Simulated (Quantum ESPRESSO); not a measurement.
# Electron bands of WTeS

A single layer of WTeS with a hexagonal cell, 3.4 Å from its lowest to its highest nuclei, with a = 3.368 Å in the plane. The plot shows bands computed with PBE and spin–orbit coupling in Quantum ESPRESSO (a plane-wave cutoff of 1197 eV). Dots are the computed points. Zero is the top of the valence band.

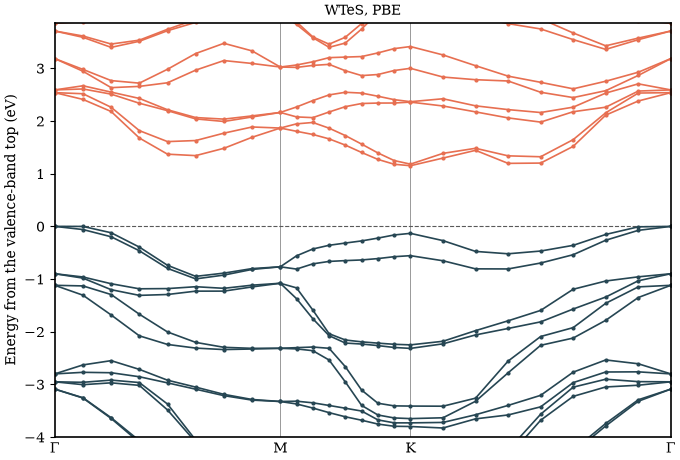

## Questions

1. Where on the path does the valence band peak?
2. Where is the bottom of the conduction band?
3. Is the gap on this path direct, and how large is it?

## Answers

1. At Γ.
2. At K.
3. Indirect, 1.15 eV; the smallest vertical gap is 1.28 eV.

PBE as a rule gives too small a gap, so the measured one is probably larger.

Wall times in the study that this comes from, which may hold more runs than are used here (Quantum ESPRESSO's pw.x, PBE, spin-orbit, TeWS, 3 atoms, cutoff 88 Ry), all on 4 MPI ranks of Arm Neoverse V2, shared host:

| run | k-mesh | wall time |
| --- | --- | --- |
| SCF | 12×12×1 | 2.7 min |
| bands at fixed density | – | 64 s |

Each time is that of one step. Some steps read the files of earlier runs, which need not all be listed here.

[This study's Quantum ESPRESSO runs used version 7.5.]
